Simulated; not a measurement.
# LuRe2B2 (element-swapped structure): how the settings move a single-point run

Question: which choices in the input matter for LuRe2B2 (element-swapped structure)?

Method: reference: DFT LDA+U, plane waves, PAW, scalar-relativistic, no spin polarisation.

1 further run of the same task is left out (for a known fault of the program).

## Step 1: Starting point

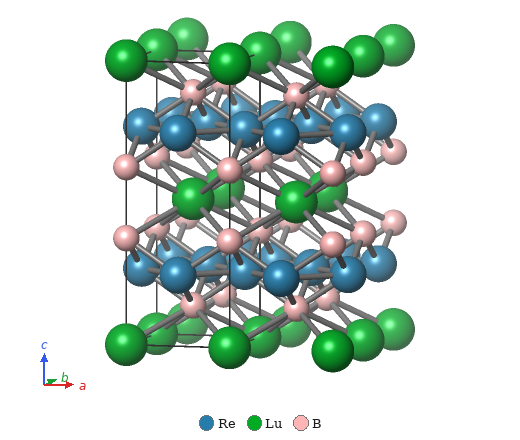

Start, viewed slightly off an axis; rhenium blue, lutetium green, boron pink. 2×2×1 cells are drawn. Atoms on the faces are drawn again on the opposite ones. The cell drawn here is the conventional one.

Structure file:

```
CELL_PARAMETERS angstrom
0.00000 3.55874 0.00000
3.55874 0.00000 0.00000
1.77937 1.77937 -4.72330
ATOMIC_POSITIONS crystal
Re 0.75000 0.25000 0.50000
Re 0.25000 0.75000 0.50000
Lu 0.00000 0.00000 0.00000
B 0.37500 0.37500 0.25000
B 0.62500 0.62500 0.75000
```

## Step 2: Baseline

input.yaml

```yaml
crystal:
  lattice:
    - [0.0, 3.558745, 0.0]
    - [3.558745, 0.0, 0.0]
    - [1.779372, 1.779372, -4.723296]
  atoms:
    - { symbol: Re, position: [0.75, 0.25, 0.5] }
    - { symbol: Re, position: [0.25, 0.75, 0.5] }
    - { symbol: Lu, position: [0.0, 0.0, 0.0] }
    - { symbol: B, position: [0.375, 0.375, 0.25] }
    - { symbol: B, position: [0.625, 0.625, 0.75] }
  symmetry: { tolerance: 0.0003 }
kpoints:
  mp_grid: { grid: [5, 5, 5], shift: [0, 0, 0] }
magnetization:
  spin_polarized: false
scf:
  occupations: { method: fermi_dirac }
hamiltonian:
  pseudopotentials: { kind: paw }
  xc: lda
  hubbard:
    projectors: all-electron-ortho-atomic
    sites: [{ species: Lu, l: f, u_eff: 5.78 }]
basis:
  ecutwfc: 420
output:
  forces: true
  stress: true
  eigenvalues: true
  write_density: true
  write_potential: true
  elf: true
  volumetric_format: npy
```

Run with:

```
$ dft run input.yaml --threads 1 --pin off --max-ram 2560MiB --backend cpu --events-out ev --progress --plain --runs-dir out
```

Log (excerpt; [...] marks lines left out):

```text
Warning: RAYON_NUM_THREADS=1 ignored (pool sized by the plan → 1); use --threads N
Re: projections on atomic orbitals take those of the free atom [Kr 4d10 4f14] 5s2 5p6 5d5 6s2, of charge +0.00 (hamiltonian.pseudopotentials.projection_atoms); the dataset's partial waves leave at most 7.1e-5 of an orbital's norm unspanned inside its sphere
Lu: projections on atomic orbitals take those of the free atom [Kr 4d10] 4f14 5s2 5p6 5d1 6s2, of charge +0.00 (hamiltonian.pseudopotentials.projection_atoms); the dataset's partial waves leave at most 5.1e-5 of an orbital's norm unspanned inside its sphere
B: projections on atomic orbitals take those of the free atom [He] 2s2 2p1, of charge +0.00 (hamiltonian.pseudopotentials.projection_atoms); the dataset's partial waves leave at most 3.0e-9 of an orbital's norm unspanned inside its sphere
[...]
Pseudopotentials: kind: paw
Pseudopotential: Re, paw, valence charge 15, recommended cutoff 420 eV (normal), Re.paw
Pseudopotential: Lu, paw, valence charge 25, recommended cutoff 420 eV (normal), Lu.paw
Pseudopotential: B, paw, valence charge 3, recommended cutoff 420 eV (normal), B.paw
Functional definition: SPW92
[...]
Crystal: 5 atoms, lattice volume = 59.819 Å³
Basis set: ecut = 420 eV, 1151 PW (Γ)
Bands: 37, of which v1, the nominal top of the filled ones, is band 31 counted from 1 (30 counted from 0)
Symmetry: 16 space group operations
Space group: I4/mmm (ITA 139), of the structure as read, at distance tolerance 1.2e-3 Å
k-points: 18 of 125
[...]
SCF iter   1: F=—  HF=-36010.833809 eV  |F-HF|=—  |Δ(HF+E_count)|=         —  Δρ=1.06e-1  dr2=1.09e1  ethr=3.10e-3  ⟨swp⟩=5.8  Hψ=2823  notcnv=0
[...]
SCF iter  10: F=-36008.293696 eV  HF=-36008.293696 eV  |F-HF|=5.31e-9  |Δ(HF+E_count)|=   3.87e-8  Δρ=2.96e-6  dr2=5.04e-9  ethr=1.64e-10  ⟨swp⟩=15.8  Hψ=7063  notcnv=0
[...]
SCF converged after 10 iterations
Free energy (F): -36008.293696 eV
[...]
E sigma→0 (E₀):  -36008.239226 eV
Entropy (-TS):   -0.108940 eV (-21.788 meV/atom)
Fermi energy:    20.952700 eV
[...]
--- Forces (eV/Å), atoms counted from 1 ---
  atom   1  Re    -0.00000000     0.00000000     0.00000000
  atom   2  Re     0.00000000    -0.00000000    -0.00000000
  atom   3  Lu    -0.00000000     0.00000000     0.00000000
  atom   4  B      0.00000013     0.00000013     2.50811148
  atom   5  B     -0.00000013    -0.00000013    -2.50811148
[...]
--- Stress (GPa, compression-positive) ---
       36.193205      -0.000000      -0.000001
       -0.000000      36.193205      -0.000001
       -0.000001      -0.000001      25.388833
  P = ⅓ Tr σ = 32.5917 GPa (325.917 kbar)
--- Band table (eV; the first three rows and the last of 18) ---
[...]
Occupation matrices written to <dir>
```

It took 6.1 s on 1 thread of Arm Neoverse V2, shared host; peak memory 0.39 GiB.

## Step 3: Variant: chi_scale 0.0, scf.algorithm density_mixing

input.yaml, as its differences from that of step 2:

```diff
@@ -18,2 +18,4 @@
   occupations: { method: fermi_dirac }
+  initial_density: { chi_scale: 0.0 }
+  algorithm: density_mixing
 hamiltonian:
@@ -30,5 +32 @@
   eigenvalues: true
-  write_density: true
-  write_potential: true
-  elf: true
-  volumetric_format: npy
```

Run with:

```
$ dft run input.yaml --threads 1 --pin off --max-ram 2560MiB --backend cpu --events-out ev --progress --plain --runs-dir out
```

Log (excerpt; [...] marks lines left out):

```text
Warning: RAYON_NUM_THREADS=1 ignored (pool sized by the plan → 1); use --threads N
Re: projections on atomic orbitals take those of the free atom [Kr 4d10 4f14] 5s2 5p6 5d5 6s2, of charge +0.00 (hamiltonian.pseudopotentials.projection_atoms); the dataset's partial waves leave at most 7.1e-5 of an orbital's norm unspanned inside its sphere
Lu: projections on atomic orbitals take those of the free atom [Kr 4d10] 4f14 5s2 5p6 5d1 6s2, of charge +0.00 (hamiltonian.pseudopotentials.projection_atoms); the dataset's partial waves leave at most 5.1e-5 of an orbital's norm unspanned inside its sphere
B: projections on atomic orbitals take those of the free atom [He] 2s2 2p1, of charge +0.00 (hamiltonian.pseudopotentials.projection_atoms); the dataset's partial waves leave at most 3.0e-9 of an orbital's norm unspanned inside its sphere
[...]
Pseudopotentials: kind: paw
[...]
SCF iter  10: F=-36008.293696 eV  HF=-36008.293696 eV  |F-HF|=1.28e-8  |Δ(HF+E_count)|=   3.39e-9  Δρ=4.69e-6  dr2=1.52e-8  ethr=1.64e-10  ⟨swp⟩=11.1  Hψ=4536  notcnv=0
[...]
SCF converged after 10 iterations
Free energy (F): -36008.293696 eV
[...]
E sigma→0 (E₀):  -36008.239225 eV
Entropy (-TS):   -0.108942 eV (-21.788 meV/atom)
Fermi energy:    20.952717 eV
[...]
--- Forces (eV/Å), atoms counted from 1 ---
  atom   1  Re    -0.00000000     0.00000000     0.00000000
  atom   2  Re     0.00000000    -0.00000000    -0.00000000
  atom   3  Lu     0.00000000     0.00000000     0.00000000
  atom   4  B      0.00000013     0.00000013     2.50817958
  atom   5  B     -0.00000013    -0.00000013    -2.50817958
[...]
--- Stress (GPa, compression-positive) ---
       36.192832      -0.000000      -0.000001
       -0.000000      36.192832      -0.000001
       -0.000001      -0.000001      25.388820
  P = ⅓ Tr σ = 32.5915 GPa (325.915 kbar)
--- Band table (eV; the first three rows and the last of 18) ---
[...]
Occupation matrices written to <dir>
```

Run time: 5.4 s. Hardware: 1 thread of Arm Neoverse V2, shared host; peak memory 0.39 GiB.

Energy and cycle count are those of the reference, so the change (start and solver) left the result and the number of cycles as they were.

## Step 4: Changing settings: chi_scale 0.3

input.yaml, as its differences from that of step 2:

```diff
@@ -18,2 +18,3 @@
   occupations: { method: fermi_dirac }
+  initial_density: { chi_scale: 0.3 }
 hamiltonian:
@@ -30,5 +31 @@
   eigenvalues: true
-  write_density: true
-  write_potential: true
-  elf: true
-  volumetric_format: npy
```

Run with:

```
$ dft run input.yaml --threads 1 --pin off --max-ram 2560MiB --backend cpu --events-out ev --progress --plain --runs-dir out
```

Log (excerpt; [...] marks lines left out):

```text
Warning: RAYON_NUM_THREADS=1 ignored (pool sized by the plan → 1); use --threads N
Re: projections on atomic orbitals take those of the free atom [Kr 4d10 4f14] 5s2 5p6 5d5 6s2, of charge +0.00 (hamiltonian.pseudopotentials.projection_atoms); the dataset's partial waves leave at most 7.1e-5 of an orbital's norm unspanned inside its sphere
Lu: projections on atomic orbitals take those of the free atom [Kr 4d10] 4f14 5s2 5p6 5d1 6s2, of charge +0.00 (hamiltonian.pseudopotentials.projection_atoms); the dataset's partial waves leave at most 5.1e-5 of an orbital's norm unspanned inside its sphere
B: projections on atomic orbitals take those of the free atom [He] 2s2 2p1, of charge +0.00 (hamiltonian.pseudopotentials.projection_atoms); the dataset's partial waves leave at most 3.0e-9 of an orbital's norm unspanned inside its sphere
[...]
Pseudopotentials: kind: paw
[...]
SCF iter  12: F=-36008.293696 eV  HF=-36008.293696 eV  |F-HF|=5.01e-9  |Δ(HF+E_count)|=   2.46e-8  Δρ=2.82e-6  dr2=4.22e-9  ethr=1.64e-10  ⟨swp⟩=5.4  Hψ=2779  notcnv=0
[...]
SCF converged after 12 iterations
Free energy (F): -36008.293696 eV
[...]
E sigma→0 (E₀):  -36008.239225 eV
Entropy (-TS):   -0.108941 eV (-21.788 meV/atom)
Fermi energy:    20.952719 eV
[...]
--- Forces (eV/Å), atoms counted from 1 ---
  atom   1  Re     0.00000000     0.00000000     0.00000000
  atom   2  Re     0.00000000    -0.00000000    -0.00000000
  atom   3  Lu     0.00000000     0.00000000     0.00000000
  atom   4  B      0.00000013     0.00000013     2.50815143
  atom   5  B     -0.00000013    -0.00000013    -2.50815143
[...]
--- Stress (GPa, compression-positive) ---
       36.192820      -0.000000      -0.000001
       -0.000000      36.192820      -0.000001
       -0.000001      -0.000001      25.388987
  P = ⅓ Tr σ = 32.5915 GPa (325.915 kbar)
--- Band table (eV; the first three rows and the last of 18) ---
[...]
Occupation matrices written to <dir>
```

Wall time 6.2 s (1 thread of Arm Neoverse V2, shared host); peak memory 0.39 GiB.

With the changed start the energy agrees within 0.5 meV/atom.

## Step 5: Changed: hubbard.sites [{species: Re, l: d, u_eff: 2.0}], hubbard.double_counting fll, ecutwfc 450 eV, xc_grid 4, projectors left out

input.yaml, as its differences from that of step 2:

```diff
@@ -21,7 +21,6 @@
   xc: lda
-  hubbard:
-    projectors: all-electron-ortho-atomic
-    sites: [{ species: Lu, l: f, u_eff: 5.78 }]
+  hubbard: { sites: [{ species: Re, l: d, u_eff: 2.0 }], double_counting: fll }
 basis:
-  ecutwfc: 420
+  ecutwfc: "450 eV"
+  xc_grid: 4
 output:
@@ -30,5 +29 @@
   eigenvalues: true
-  write_density: true
-  write_potential: true
-  elf: true
-  volumetric_format: npy
```

Run with:

```
$ dft run input.yaml --threads 1 --pin off --max-ram 2560MiB --backend cpu --events-out ev --progress --plain --runs-dir out
```

Log (excerpt; [...] marks lines left out):

```text
Warning: RAYON_NUM_THREADS=1 ignored (pool sized by the plan → 1); use --threads N
Re: projections on atomic orbitals take those of the free atom [Kr 4d10 4f14] 5s2 5p6 5d5 6s2, of charge +0.00 (hamiltonian.pseudopotentials.projection_atoms); the dataset's partial waves leave at most 7.1e-5 of an orbital's norm unspanned inside its sphere
Lu: projections on atomic orbitals take those of the free atom [Kr 4d10] 4f14 5s2 5p6 5d1 6s2, of charge +0.00 (hamiltonian.pseudopotentials.projection_atoms); the dataset's partial waves leave at most 5.1e-5 of an orbital's norm unspanned inside its sphere
B: projections on atomic orbitals take those of the free atom [He] 2s2 2p1, of charge +0.00 (hamiltonian.pseudopotentials.projection_atoms); the dataset's partial waves leave at most 3.0e-9 of an orbital's norm unspanned inside its sphere
[...]
Pseudopotentials: kind: paw
[...]
SCF iter  10: F=-36003.610044 eV  HF=-36003.610044 eV  |F-HF|=1.47e-8  |Δ(HF+E_count)|=   3.22e-8  Δρ=3.18e-6  dr2=1.33e-8  ethr=1.64e-10  ⟨swp⟩=10.7  Hψ=4237  notcnv=0
[...]
SCF converged after 10 iterations
Free energy (F): -36003.610044 eV
[...]
E sigma→0 (E₀):  -36003.558170 eV
Entropy (-TS):   -0.103748 eV (-20.750 meV/atom)
Fermi energy:    20.895614 eV
[...]
--- Forces (eV/Å), atoms counted from 1 ---
  atom   1  Re     0.00000000     0.00000000     0.00000000
  atom   2  Re     0.00000000    -0.00000000     0.00000000
  atom   3  Lu     0.00000000    -0.00000000     0.00000000
  atom   4  B      0.00000014     0.00000014     2.64240527
  atom   5  B     -0.00000014    -0.00000014    -2.64240527
[...]
--- Stress (GPa, compression-positive) ---
       35.150877      -0.000000      -0.000001
       -0.000000      35.150877      -0.000001
       -0.000001      -0.000001      25.135572
  P = ⅓ Tr σ = 31.8124 GPa (318.124 kbar)
--- Band table (eV; the first three rows and the last of 18) ---
[...]
Occupation matrices written to <dir>
```

Wall time 6 s (1 thread of Arm Neoverse V2, shared host); peak memory 0.42 GiB.

Changing the Hubbard U, cutoff and numerical grids moves the energy by +936.7 meV/atom, and the pressure goes from 32.6 to 31.8 GPa and the largest force goes from 2.51 to 2.64 eV/Å. The U term adds an energy of its own, so the shift says nothing about which run is better.

## Step 6: Comparison

```
                                                                                                                            run     ending                                          energy change  pressure (GPa)  gap (eV)  force (eV/Å)  cycles   time
                                                                                                                      reference  converged                                                      0            32.6      0.00          2.51      10  6.1 s
                                                                                 1: chi_scale 0.0, scf.algorithm density_mixing  converged                                           0.0 meV/atom            32.6      0.00          2.51      10  5.4 s
                                                                                                               2: chi_scale 0.3  converged                                           0.0 meV/atom            32.6      0.00          2.51      12  6.2 s
3: hubbard.sites [{species: Re, l: d, u_eff: 2.0}], hubbard.double_counting fll, ecutwfc 450 eV, xc_grid 4, projectors left out  converged  +936.7 meV/atom (U changed: no physical gain or loss)            31.8      0.00          2.64      10    6 s
```

Times don't compare one to one where runs were asked for different outputs or read a saved state (see the inputs); cycles may leave out searches for a lower state.

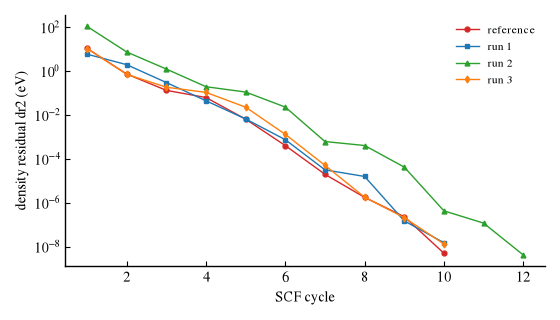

Residual by cycle in the longest SCF loop of each run; runs are numbered as in the table.

**Reading.** Of the converged runs whose energies compare with the reference's, none moves it noticeably. A changed U is a change of model: its shifts are not errors of convergence. The structure is not at rest: the sound run finds 33 GPa, so these are no properties of the relaxed crystal. The reference has no spin polarisation; with Re present, a magnetic state may lie lower.

The reference has limits of its own: its mesh is coarse for a cell with so small a gap or none; the structure is made up and not relaxed.
